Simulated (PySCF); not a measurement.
```xyz
4
charge 0, multiplicity 1
N     1.3198   -0.2213    0.1595
H     1.5999   -0.0227    1.1121
H     1.8431    0.4042   -0.4407
H     1.6286   -1.1624   -0.0508
```

Describe the molecule in this file.

The molecule is NH3. This geometry has C3v symmetry. Coordination: 1 N trigonal pyramidal.

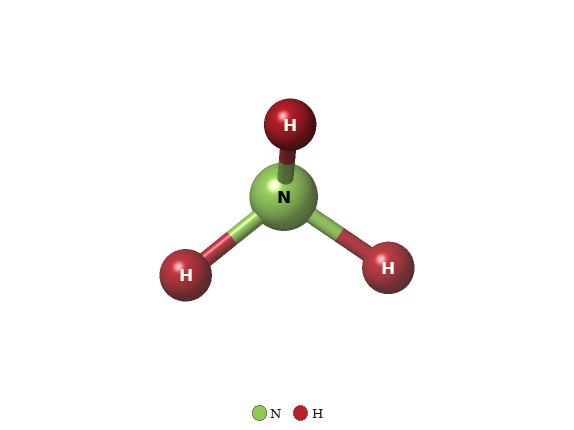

(Drawn from a calculation with PySCF.)

Run time: a run of the PBE0-D4/def2-TZVP vibrational analysis behind this (4 atoms in its input) took 5.4 s of wall time on 4 threads of Intel Xeon Platinum 8488C. The host was shared with other jobs, which can slow a run.
